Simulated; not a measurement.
## Screened interactions in RbOsF3 (cubic perovskite) (Pm-3m)

Aim: U, U′ and J for the Os d shell of RbOsF3 (cubic perovskite) (Pm-3m).

Method: non-magnetic PBE, then constrained RPA, plane waves, PAW.

The structure was built from a prototype and need not be the compound's stable phase.

## Step 1: The starting structure

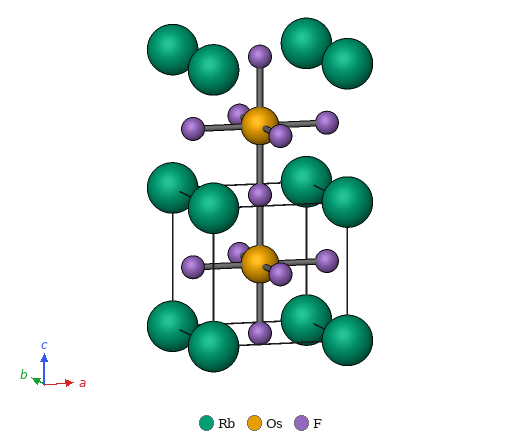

Start, viewed slightly off an axis; rubidium teal, osmium orange, fluorine purple. 1×1×2 cells are drawn. Some periodic images of atoms are drawn too.

Structure file:

```cif
data_structure
_symmetry_space_group_name_H-M 'P 1'
_symmetry_Int_Tables_number 1
_cell_length_a 4.2992
_cell_length_b 4.2992
_cell_length_c 4.2992
_cell_angle_alpha 90.000
_cell_angle_beta 90.000
_cell_angle_gamma 90.000
_cell_volume 79.46
loop_
_atom_site_label
_atom_site_type_symbol
_atom_site_fract_x
_atom_site_fract_y
_atom_site_fract_z
_atom_site_occupancy
Rb1 Rb 0.00000 0.00000 0.00000 1
Os2 Os 0.50000 0.50000 0.50000 1
F3 F 0.50000 0.50000 0.00000 1
F4 F 0.50000 0.00000 0.50000 1
F5 F 0.00000 0.50000 0.50000 1
```

The structure was relaxed with PBE. The structure type comes from a generator and need not be one that this composition takes. The structure was generated from a model, not taken from a measurement. The runs that relaxed it are not among those shown. The program's search for lower electronic states was switched off, so nothing shows that the state found is the lowest. Spin-orbit coupling is left out unless a step names it. The default PAW set here is soft_2. Its files were made with PBE.

## Step 2: PBE bands and orbital weights

This step: DFT, PBE, plane waves, PAW.

The input, input.yaml:

```yaml
crystal:
  lattice:
    - [0.0, -4.29919594, 0.0]
    - [0.0, 0.0, 4.29919594]
    - [-4.29919594, 0.0, 0.0]
  atoms:
    - { symbol: Rb, position: [0.0, 0.0, 0.0] }
    - { symbol: Os, position: [0.5, 0.5, 0.5] }
    - { symbol: F, position: [0.5, 0.5, 0.0] }
    - { symbol: F, position: [0.5, 0.0, 0.5] }
    - { symbol: F, position: [0.0, 0.5, 0.5] }
kpoints:
  mp_grid: { grid: [6, 6, 6] }
  band_path:
    path:
      - [[0.0, 0.0, 0.0], [0.0, 0.5, 0.0], [0.5, 0.5, 0.0], [0.0, 0.0, 0.0], [0.5, 0.5, 0.5], [0.0, 0.5, 0.0]]
      - [[0.5, 0.5, 0.5], [0.5, 0.5, 0.0]]
    npoints: 10
hamiltonian:
  xc: pbe
scf:
  occupations: { method: gaussian, width: 0.08 }
  n_extra_bands: 19
  max_iter: 150
  lower_state_search: "off"
output:
  eigenvalues: true
  forces: true
  stress: true
  fatbands: true
  write_density: true
  write_potential: true
  elf: true
  volumetric_format: npy
```

Launch:

```
$ dft run input.yaml --threads 4 --pin off --max-ram 9216MiB --backend cpu --events-out ev --progress --plain --runs-dir out
```

Numbers of over 12 decimals in the logs are rounded to 6 here.

What it wrote:

```text
scf.n_extra_bands = 19 over 23 filled bands (N_el = 46.0): the run solves 42 bands
Engine: dft, aarch64-unknown-linux-gnu
Pseudopotentials: kind: paw
Pseudopotential: Rb, paw, valence charge 9, recommended cutoff 420 eV (normal), Rb.paw
Pseudopotential: Os, paw, valence charge 16, recommended cutoff 420 eV (normal), Os.paw
Pseudopotential: F, paw, valence charge 7, recommended cutoff 420 eV (normal), F.paw
Functional definition: PBE
  parameter kappa = 0.804
  parameter beta = 0.066725
  exchange = pbe_x(kappa = kappa, mu = beta*pi^2/3)
  correlation = pbe_c(beta = beta)
Crystal: 5 atoms, lattice volume = 79.462 Å³
Basis set: ecut = 420 eV, 1551 PW (Γ), exchange–correlation on 60×60×60 points (8 copies of the dense FFT grid, shifted against one another)
Bands: 42, of which v1, the nominal top of the filled ones, is band 23 counted from 1 (22 counted from 0)
Symmetry: 48 space group operations
Space group: Pm-3m (ITA 221), of the structure as read, at distance tolerance 4.3e-5 Å
k-points: 20 of 216
Non-local potential: Rb, projectors of the file, l = 0: 3, l = 1: 2, l = 2: 2
Non-local potential: Os, projectors of the file, l = 0: 3, l = 1: 2, l = 2: 2, l = 3: 1
Non-local potential: F, projectors of the file, l = 0: 2, l = 1: 2, l = 2: 1
PAW form: soft (Blöchl's): semilocal exchange-correlation on the pseudo side does not see the compensation charge
PAW one-centre angular grid: Rb, 110 points (default); XC on 64 Gauss nodes
PAW one-centre angular grid: Os, 590 points (default); XC on 64 Gauss nodes
PAW one-centre angular grid: F, 110 points (default); XC on 64 Gauss nodes
Initial density: superposition of atomic densities (neutral atoms: chi_scale 0, normalization atom), corrected by the library's trained network
Initial wavefunctions: pseudopotential atomic-orbital guess
Functional: x = pbe(κ = 0.804, μ = 0.219515), c = pbe(β = 0.066725)
SCF iter   1: F=—  HF=-17074.808060 eV  |F-HF|=—  |Δ(HF+E_count)|=         —  Δρ=8.84e-3  dr2=1.77e-2  ethr=1.77e-3  ⟨swp⟩=6.0  Hψ=3847  notcnv=0  defer=136
preconditioner: auto → LDOS  [insulator: Δε(μ)=0.085 eV  Ē_g=19.460 eV  σ=0.080 eV  W_gap=0.55  n_scr=18 (ndim 8)  ℏωp=25.0 eV  f_vac=0.062  D(μ)=2.13/eV (n_scr^D=18)  ε∞_Penn≈2.6  β→1.0]
SCF iter   2: F=—  HF=-17074.810191 eV  |F-HF|=—  |Δ(HF+E_count)|=   2.13e-3  Δρ=2.33e-3  dr2=3.35e-3  ethr=3.85e-5  ⟨swp⟩=2.4  Hψ=1351  notcnv=0  defer=194
SCF iter   3: F=—  HF=-17074.809335 eV  |F-HF|=—  |Δ(HF+E_count)|=   8.56e-4  Δρ=1.58e-3  dr2=1.12e-3  ethr=7.27e-6  ⟨swp⟩=2.2  Hψ=1068  notcnv=0  defer=194
SCF iter   4: F=—  HF=-17074.809072 eV  |F-HF|=—  |Δ(HF+E_count)|=   2.63e-4  Δρ=6.14e-4  dr2=1.65e-4  ethr=2.43e-6  ⟨swp⟩=2.1  Hψ=791  notcnv=0  defer=194
SCF iter   5: F=—  HF=-17074.809030 eV  |F-HF|=—  |Δ(HF+E_count)|=   4.21e-5  Δρ=1.59e-4  dr2=1.15e-5  ethr=3.59e-7  ⟨swp⟩=2.0  Hψ=801  notcnv=0  defer=194
SCF iter   6: F=—  HF=-17074.808773 eV  |F-HF|=—  |Δ(HF+E_count)|=   2.57e-4  Δρ=3.77e-5  dr2=3.52e-7  ethr=2.49e-8  ⟨swp⟩=2.0  Hψ=1061  notcnv=0  defer=194
SCF iter   7: F=-17074.808773 eV  HF=-17074.808773 eV  |F-HF|=2.19e-8  |Δ(HF+E_count)|=   4.79e-8  Δρ=1.20e-5  dr2=2.30e-8  ethr=2.17e-10  ⟨swp⟩=16.2  Hψ=6383  notcnv=0
SCF 1 converged in 7 iterations: F = -17074.808773 eV  dr2 = 2.30e-8
  greatest PAW one-centre occupation: 1.000 electrons in one spin orbital (limit 2), on the Os atom at site 1 (counted from 0), in its partial waves of l = 0
NSCF: frozen V_eff on 62 k-points
SCF converged after 7 iterations
Free energy (F): -17074.808773 eV
Harris-Foulkes:  -17074.808773 eV  (|F-HF|=2.19e-8)
Internal energy: -17074.802001 eV  (E = F + TS)
E sigma→0 (E₀):  -17074.805387 eV
Entropy (-TS):   -0.006772 eV (-1.354 meV/atom)
Fermi energy:    9.560526 eV
--- Per-component energies (eV) ---
  E_band       = -409.977046
  E_kinetic    = 1381.983546
  E_local      = -4049.337981  (includes V_loc(G=0)·N_el)
  E_nonlocal   = 391.045624
  E_hartree    = 1518.461185
  E_xc         = -635.105834
  E_vxc        = -725.343603  (∫ρ·V_xc dr)
  E_paw        = -12231.773422  (= ΣΔE_a)
  E_vpaw       = -445.253772  (= ΣTr[D̂ρ^β])
  E_aug_tail   = 0.005955  (compensation charges beyond the density's cutoff)
  E_ewald      = -3450.081074
  E_smearing   = -0.006772  (= −TS)
  E_closure    = 0.000000  (closes the sum)
  Σ components = -17074.808773   (vs F -17074.808773, Δ=0.00e0)
--- Forces (eV/Å), atoms counted from 1 ---
  atom   1  Rb     0.00000000    -0.00000000    -0.00000000
  atom   2  Os    -0.00000000    -0.00000000    -0.00000000
  atom   3  F     -0.00000000     0.00000000     0.00000000
  atom   4  F     -0.00000000    -0.00000000    -0.00000000
  atom   5  F     -0.00000000     0.00000000     0.00000000
  max |Σ_I F_I| component: 1.33e-28 eV/Å
--- Stress (GPa, compression-positive) ---
        0.003545      -0.000000       0.000000
       -0.000000       0.003545       0.000000
        0.000000       0.000000       0.003545
  P = ⅓ Tr σ = 0.0035 GPa (0.035 kbar)
--- Band table (eV; the first three rows and the last of 20) ---
  k-point 0: bands = [... 19 lower, 3.5781, 8.0239, 8.0239, 8.0239, 9.4600, 9.4600, 9.9224, 14.1361, ... 15 higher]
  k-point 1: bands = [... 19 lower, 3.5198, 8.0395, 8.2650, 8.2650, 9.4710, 9.8007, 10.5553, 14.3117, ... 15 higher]
  k-point 2: bands = [... 19 lower, 3.4383, 8.0713, 8.7372, 8.7372, 9.4914, 10.1654, 12.1334, 14.5222, ... 15 higher]
  k-point 19: bands = [... 19 lower, 3.9073, 9.6302, 9.6302, 9.6302, 12.6519, 12.6519, 14.0178, 14.0178, ... 15 higher]
```

Run time: 3.2 s. Hardware: 4 threads of Arm Neoverse V2, shared host; peak memory 0.42 GiB.

This step gave:

```
pressure : 0.003545 GPa
```

The electronic bands at the labelled points (eV, zero at the Fermi level):

```
    point  band 20  band 21  band 22  band 23  band 24  band 25  band 26  band 27
        Γ    -5.98    -1.54    -1.54    -1.54    -0.10    -0.10     0.36     4.58
        X    -6.16    -1.47    -0.59    -0.59    -0.06     0.76     3.90     4.22
        M    -5.67    -0.60    -0.60     0.05     0.25     3.08     4.38     5.87
        Γ    -5.98    -1.54    -1.54    -1.54    -0.10    -0.10     0.36     4.58
        R    -5.65     0.07     0.07     0.07     3.09     3.09     4.46     4.46
        X    -6.16    -1.47    -0.59    -0.59    -0.06     0.76     3.90     4.22
jump to R    -5.65     0.07     0.07     0.07     3.09     3.09     4.46     4.46
        M    -5.67    -0.60    -0.60     0.05     0.25     3.08     4.38     5.87
```

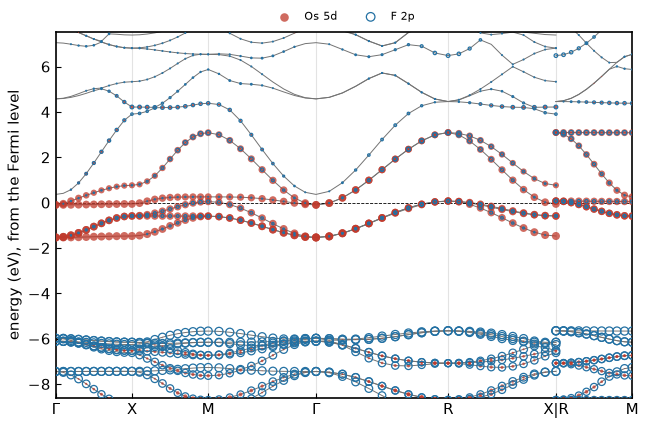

Electronic bands along the path; dots are coloured as in the legend, and their area grows with the weight.

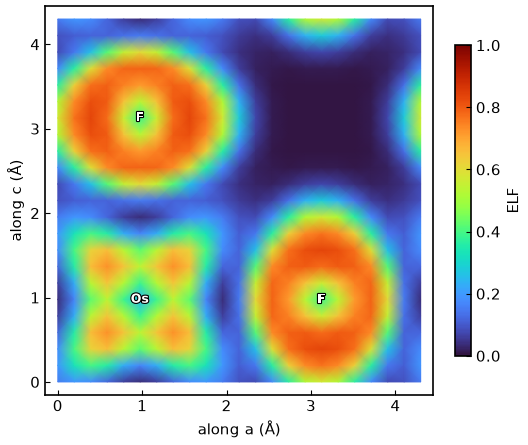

ELF in the ac plane at fractional y = 0.500, with atoms of Os and F within 0.2 Å of it. It is the smooth field of the valence electrons, not physical close to the nuclei. The map starts off the cell's origin, so that atoms lie inside it.

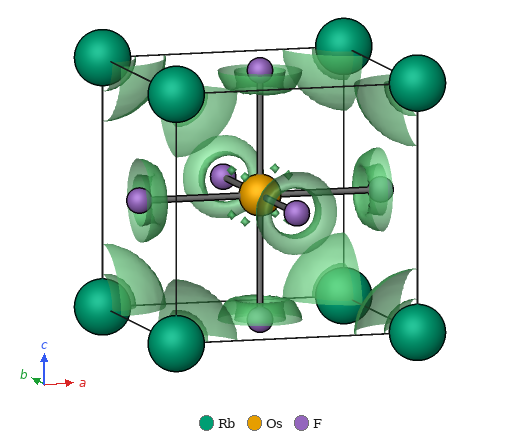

Surface of ELF = 0.8.

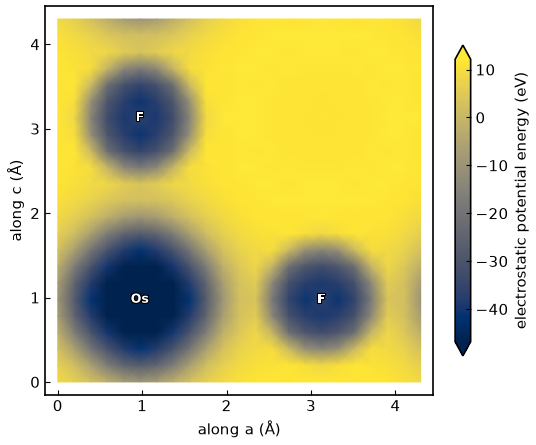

Electrostatic potential energy in the ac plane at fractional y = 0.500, with atoms of Os and F within 0.2 Å of it. With pseudopotentials it is smooth inside the atoms' cores, unlike the true potential. The map starts off the cell's origin, so that atoms lie inside it.

## Step 3: Constrained RPA: Os d, bands v3 to c2, 4×4×4 mesh, medium accuracy

Constrained RPA screens the interaction with every transition except those inside the target bands, which a later many-body model would treat itself.

This step: constrained RPA on PBE, plane waves, PAW.

input.yaml, the sections that differ from step 2:

```yaml
kpoints:
  mp_grid: { grid: [6, 6, 6] }
output:
  crpa:
    kmesh: [4, 4, 4]
    target_bands: [v3, c2]
    projections: [{ species: Os, l: d, shell: 5 }]
  local_orbitals:
    kmesh: [8, 8, 8]
    orbitals: [{ species: Os, l: d, shell: 5 }]
    window: { bands: [v3, c2] }
    seedname: lo
# crystal, hamiltonian, scf: as in step 2
```

What it wrote:

```text
[...]
Crystal: 5 atoms, lattice volume = 79.462 Å³
Basis set: ecut = 420 eV, 1551 PW (Γ)
Bands: 42, of which v1, the nominal top of the filled ones, is band 23 counted from 1 (22 counted from 0)
Symmetry: 48 space group operations
[...]
k-points: 20 of 216
[...]
SCF iter   1: F=—  HF=-17074.808202 eV  |F-HF|=—  |Δ(HF+E_count)|=         —  Δρ=8.84e-3  dr2=1.77e-2  ethr=1.77e-3  ⟨swp⟩=6.0  Hψ=3847  notcnv=0  defer=136
[...]
SCF iter   7: F=-17074.809172 eV  HF=-17074.809172 eV  |F-HF|=1.02e-10  |Δ(HF+E_count)|=   2.69e-8  Δρ=1.29e-6  dr2=5.54e-10  ethr=2.17e-10  ⟨swp⟩=10.3  Hψ=3706  notcnv=0
SCF 1 converged in 7 iterations: F = -17074.809172 eV  dr2 = 5.54e-10
[...]
NSCF: frozen V_eff on 38 k-points
[...]
cRPA screening: q 1/64
cRPA screening: q 2/64
cRPA screening: q 8/64 (q-point 3)
cRPA screening: q 11/64 (q-point 6)
cRPA screening: q 23/64 (q-point 7)
cRPA screening: q 35/64 (q-point 11)
cRPA screening: q 38/64 (q-point 22)
cRPA screening: q 46/64 (q-point 23)
cRPA screening: q 58/64 (q-point 27)
cRPA screening: q 64/64 (q-point 43)
SCF converged after 7 iterations
Free energy (F): -17074.809172 eV
[...]
Internal energy: -17074.802391 eV  (E = F + TS)
E sigma→0 (E₀):  -17074.805782 eV
Entropy (-TS):   -0.006781 eV (-1.356 meV/atom)
Fermi energy:    9.560136 eV
[...]
--- Band table (eV; the first three rows and the last of 20) ---
  k-point 0: bands = [... 19 lower, 3.5782, 8.0239, 8.0239, 8.0239, 9.4590, 9.4590, 9.9226, 14.1365, ... 15 higher]
  k-point 1: bands = [... 19 lower, 3.5199, 8.0395, 8.2650, 8.2650, 9.4700, 9.8000, 10.5553, 14.3121, ... 15 higher]
  k-point 2: bands = [... 19 lower, 3.4384, 8.0713, 8.7372, 8.7372, 9.4903, 10.1648, 12.1333, 14.5223, ... 15 higher]
  k-point 19: bands = [... 19 lower, 3.9073, 9.6302, 9.6302, 9.6302, 12.6507, 12.6507, 14.0179, 14.0179, ... 15 higher]
--- cRPA (band scheme, projected local orbitals): target bands 21..25 (1-based), 5 Wannier function(s), 4×4×4 mesh, 50 bands' worth read of 55 solved, ecut_chi 136.0 eV, v(q+G=0) probe_charge, pair densities all_electron ---
  bands read: the sum over 50 bands ends inside a degenerate multiplet in 1 slot, whose members it reads at an even weight; the widest, k=42: bands 49 to 51 (counted from 1) at 2/3 each
  χ-basis size per q: N_G = 257..300
  window electrons = 6.0000, filled by tetrahedron_uncorrected; constrained ε̄⁻¹(q = 0, 0) head = 0.351031; min gauge Gram eig = 0.5790
  Kanamori averages over each shell's own Wannier functions (sites counted from 0, functions from 1):
    Site 1, 5D, 5 of 5 d orbitals (Wannier functions 1, 2, 3, 4, 5; wannier90's mr 1, 2, 3, 4, 5):
      screened: U = 4.8388 eV, U' = 4.0998 eV, J = 0.3406 eV
      screened d-shell averages: U_bar = F0 = 4.2476 eV, J_bar = 0.4883 eV
      screened, to within: U = 8.5e-3 eV, U' = 8.5e-3 eV, J = 6.4e-4 eV
      screened d-shell averages, to within: U_bar = 7.3e-3 eV, J_bar = 9.6e-4 eV
      bare: V = 12.8301 eV, V' = 11.8359 eV, J = 0.4715 eV
      bare d-shell averages: V_bar = F0 = 12.0347 eV, J_bar = 0.6703 eV
  Hermiticity witness max|P − P†| over intra, direct and exchange elements: 8.88e-15 eV (screened), 4.36e-19 eV (bare)
  Reality witness max|Im| over intra, direct and exchange elements: 1.06e-18 eV (screened), 1.64e-18 eV (bare)
```

The job ended after 66 s (4 threads; peak memory 0.64 GiB; 4.2 min of CPU time).

This step gave:

```yaml
u: 4.839 eV
u_prime_inter_orbital: 4.100 eV
j: 0.3406 eV
bare_v: 12.83 eV
bare_j: 0.4715 eV
stated_bound_on_u: 0.008480 eV
u_over_bare_v: 0.3771
electrons_in_the_window: 6.000
head_of_the_constrained_inverse_dielectric_matrix: 0.3510
least_eigenvalue_of_the_projection_s_overlap: 0.5790
target_functions: 5
bands_in_the_sums: 50
r_m_s_miss_of_the_model_bands: 0.001304 eV
width_of_the_target_bands: 4.628 eV
weight_of_the_projected_orbitals_in_the_window: 0.8434
```

On the Os d shell, screening brings the on-site interaction from 12.8 eV down to U = 4.84 eV.

Kanamori averages over each shell's functions. Crpa shells, by row:

```
site  element  shell  orbitals  U (eV)  U' (eV)  J (eV)  bare V (eV)  bare V' (eV)  bare J (eV)  bound on U (eV)
   2       Os     5D         5   4.839      4.1  0.3406        12.83         11.84       0.4715          0.00848
```

Density-density elements U_iijj, eV. U matrix, by row:

```
   orbital  Os2 dz2  Os2 dxz  Os2 dyz  Os2 dx2-y2  Os2 dxy
   Os2 dz2    4.471    4.171    4.171       3.681    3.914
   Os2 dxz    4.171    5.084    4.269       3.999    4.269
   Os2 dyz    4.171    4.269    5.084       3.999    4.269
Os2 dx2-y2    3.681    3.999    3.999       4.471    4.256
   Os2 dxy    3.914    4.269    4.269       4.256    5.084
```

Exchange elements U_ijji, eV. J matrix, by row:

```
   orbital  Os2 dz2  Os2 dxz  Os2 dyz  Os2 dx2-y2  Os2 dxy
   Os2 dz2        -    0.277    0.277       0.395    0.381
   Os2 dxz    0.277        -     0.38       0.347     0.38
   Os2 dyz    0.277     0.38        -       0.347     0.38
Os2 dx2-y2    0.395    0.347    0.347           -    0.243
   Os2 dxy    0.381     0.38     0.38       0.243        -
```

Projected local orbitals of the target window. Electronic bands along the path, in eV, zero at the Fermi level; # counts the bands kept:

```
    point     #1     #2     #3     #4     #5
        Γ  -1.54  -1.54  -1.54  -0.10  -0.10
        X  -1.47  -0.59  -0.59  -0.06   0.76
        M  -0.60  -0.60   0.05   0.25   3.08
        Γ  -1.54  -1.54  -1.54  -0.10  -0.10
        R   0.07   0.07   0.07   3.09   3.09
        X  -1.47  -0.59  -0.59  -0.06   0.76
jump to R   0.07   0.07   0.07   3.09   3.09
        M  -0.60  -0.60   0.05   0.25   3.08
```

The same for Kohn-Sham, solved directly:

```
point     #1     #2     #3     #4     #5
    Γ  -1.54  -1.54  -1.54  -0.10  -0.10
    X  -1.47  -0.59  -0.59  -0.06   0.76
    M  -0.60  -0.60   0.05   0.25   3.08
    Γ  -1.54  -1.54  -1.54  -0.10  -0.10
    R   0.07   0.07   0.07   3.09   3.09
    X  -1.47  -0.59  -0.59  -0.06   0.76
    R   0.07   0.07   0.07   3.09   3.09
    M  -0.60  -0.60   0.05   0.25   3.08
```

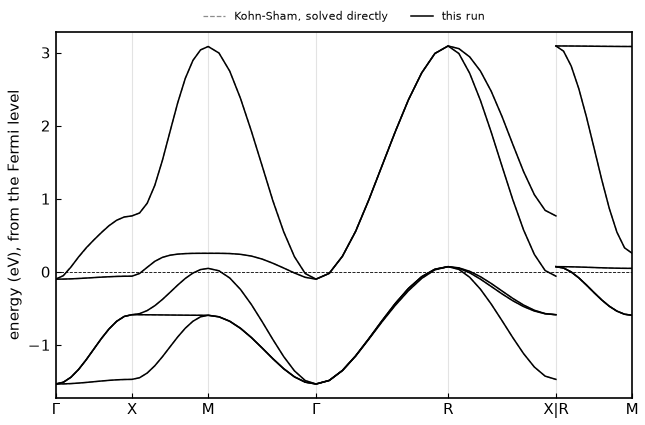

Electronic bands along the path; dashed: Kohn-Sham, solved directly.

Onsite levels, by row:

```
   orbital  level less Fermi level (eV)
   Os2 dz2                        1.251
   Os2 dxz                      -0.6637
   Os2 dyz                      -0.6637
Os2 dx2-y2                        1.251
   Os2 dxy                      -0.6637
```

Largest distinct elements between sites. Hoppings, by row:

```
      from          to     cell  distance (Å)   t (eV)
   Os2 dz2     Os2 dz2   0 -1 0         4.299  -0.4993
Os2 dx2-y2  Os2 dx2-y2    0 0 1         4.299  -0.3846
Os2 dx2-y2     Os2 dz2   0 0 -1         4.299   0.1987
   Os2 dyz     Os2 dyz    1 0 0         4.299  -0.1925
   Os2 dz2     Os2 dz2    1 0 0         4.299  -0.1552
Os2 dx2-y2  Os2 dx2-y2    1 0 1          6.08    0.101
   Os2 dz2     Os2 dz2    1 1 0          6.08   0.0658
Os2 dx2-y2     Os2 dz2    1 1 0          6.08   0.0611
   Os2 dz2     Os2 dz2   0 -2 0         8.598   -0.055
Os2 dx2-y2  Os2 dx2-y2   0 0 -2         8.598  -0.0405
Os2 dx2-y2  Os2 dx2-y2   0 -1 0         4.299  -0.0405
   Os2 dz2     Os2 dz2  -1 0 -1          6.08    -0.04
```

(Part 1 of 2 ends here.)

[Paths, hosts, dates, memory and timing lines, banners, echoed tables and standing remarks are left out of the program output.]

[Logs are printed without paths, hosts, clocks, repeated set-up lines and the standing remarks that a program may print on its own settings, such as how far it seeks lower states.]

[Runs of the session that timed out or met a known fault of the program may be left out.]

[Hosts, paths, dates, database ids (printed as entryN), source tags and the programs' standing remarks are cut or masked in the printed files.]
